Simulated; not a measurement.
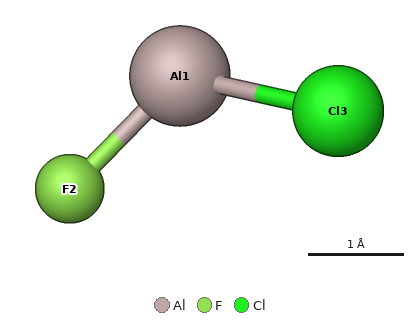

The structure as given in the input (ball-and-stick view, seen at a tilt; atoms are numbered from 1 in the order of the input). Sticks mark near contacts. Bond lengths as drawn: Al–Cl 2.11 Å and Al–F 1.67 Å.

**Single-point calculation, with input and output: AlClF**

The run: single-point calculation of AlClF, multiplicity 2. Method and program: RPA (PBE)/def2-TZVPP, UKS.

The geometry was optimised with r2SCAN/def2-SVP.

### What the program printed
```
Functional definition: PBE
  name "PBE"
  parameter kappa = 0.804
  parameter beta = 0.06672455060314922
  exchange = pbe_x(kappa = kappa, mu = beta*pi^2/3)
  correlation = pbe_c(beta = beta)
713 factors; integrals over basis functions are off by at most 1.2e-3 eV
mean field evaluation 1: about -21826.4268 eV, gradient 3.2e1 eV
mean field evaluation 2: about -21826.4258 eV, gradient 3.2e1 eV
mean field evaluation 4: about -21829.1514 eV, gradient 1.1e1 eV
mean field evaluation 8: about -21829.7234 eV, gradient 6.2e-2 eV
mean field evaluation 16: about -21829.7231 eV, gradient 2.4e-5 eV
mean field evaluation 32: about -21756.6502 eV, gradient 6.6e1 eV
mean field -21829.72308514 eV, -802.2275266612 hartree, gradient 3.5e-6 eV, S^2 0.751405; 0 other end points of the search recorded, 0 dependent functions left out
11 core orbitals not correlated: weight in the atoms' cores, before any rotation towards them, 1.000 or more for the frozen orbitals, at most 0.000 for the correlated occupied ones
reference -21796.49216597 eV, -801.0063129064 hartree; 9, 8 occupied and 95, 96 virtual orbitals, 713 factors
Total energy: -21817.72223465 eV, -801.7865035399 hartree
```

This output came from the following input.

### Input
```yaml
basis:
  gaussian:
    orbitals: def2-TZVPP
crystal:
  periodic: [false, false, false]
  atoms:
    - {symbol: Al, position_ang: [0.094345, -0.079242, 0.058180]}
    - {symbol: F, position_ang: [0.260832, -1.680480, -0.371277]}
    - {symbol: Cl, position_ang: [-1.292877, 1.107722, -1.002003]}
magnetization:
  spin_polarized: true
  initial_magnetization: 1
hamiltonian:
  xc: {name: PBE}
correlation:
  method: rpa
  frozen_orbitals: {Al: 5, Cl: 5, F: 1}
```

Launch command:
```bash
dft run input.yaml --threads 1 --pin off --max-ram 3480MiB --events-out events.jsonl --progress --plain --runs-dir runs
```

### Summary

| quantity | value |
| --- | --- |
| outcome | converged |
| total energy | −801.786504 hartree |
| SCF energy | −802.227528 hartree |
| correlation energy | −0.780191 hartree |
| basis functions | 115 |
| ⟨S²⟩ | 0.751 |
| SCF solution under orbital rotations | stable |
| hardware | 1 thread of Arm Neoverse V2, 112 GiB of memory available, shared host |
| wall time | 4.5 s |
| peak memory | 0.2 GiB |
